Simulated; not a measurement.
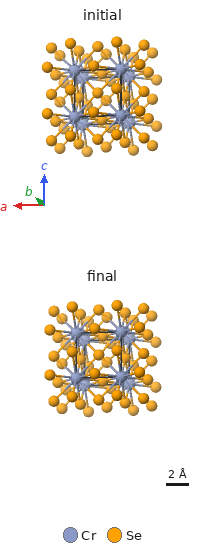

The structure of crystalline CrSe3 (built on the Cu3Au (L1_2)_221 type) (coarse preliminary run) before (top) and after (bottom) a relaxation, at one scale.

The picture is a ball-and-stick view of the cell of the calculation, seen from a free direction.

Case: Cu3Au (L1_2) type (Pm-3m, No. 221).

Method: DFT PBE, scalar-relativistic, plane waves, PAW.

The input:
```yaml
crystal:
  lattice:
    - [4.448931214, 0.0, 0.0]
    - [0.0, 4.448931214, 0.0]
    - [0.0, 0.0, 4.448931214]
  atoms:
    - { symbol: Cr, position: [0.0, 0.0, 0.0], spin: 4.39 }
    - { symbol: Se, position: [0.0, 0.5, 0.5], spin: -0.22 }
    - { symbol: Se, position: [0.5, 0.0, 0.5], spin: -0.22 }
    - { symbol: Se, position: [0.5, 0.5, 0.0], spin: -0.22 }
basis:
  ecutwfc: 420
kpoints:
  mp_grid: { grid: [4, 4, 4] }
hamiltonian:
  xc: pbe
scf:
  occupations: { method: gaussian, width: 0.1 }
  lower_state_search: "off"
output:
  forces: true
  stress: true
  eigenvalues: true
  populations: true
magnetization:
  spin_polarized: true
relax:
  adjacent_minimum: "off"
  f_tol: 0.04
  max_steps: 70
  cell: { stress_tol: 0.4 }
```

Run as
```bash
dft run input.yaml --threads 1 --pin off --max-ram 2560MiB --backend cpu --events-out ev --progress --plain --runs-dir out
```

Question: What changed between the two?

Answer: The atoms keep their places relative to the cell (all moves are under 0.005 Å). The volume changes by −8.9 %, with a = b = c 4.449 → 4.312 Å (−3.1 %). Among the contacts that change: Cr1–Se2 3.146 → 3.049 Å. The space group stays Pm-3m (No. 221). After 2 accepted moves (3 points after the start) the energy has fallen by 36.5 meV per atom. All forces vanish by symmetry, so only the cell relaxes. Pressure: −5.17 GPa at the start and −0.33 GPa at the end. The SCF was repeated once at an unchanged geometry on a basis and grid sized afresh for the cell, which shifted the energy by 0.2 meV per atom at most. Cost: 19 s on 1 thread of Intel(R) Xeon(R) Platinum 8488C (Sapphire Rapids) (shared host), peak memory 0.43 GiB.
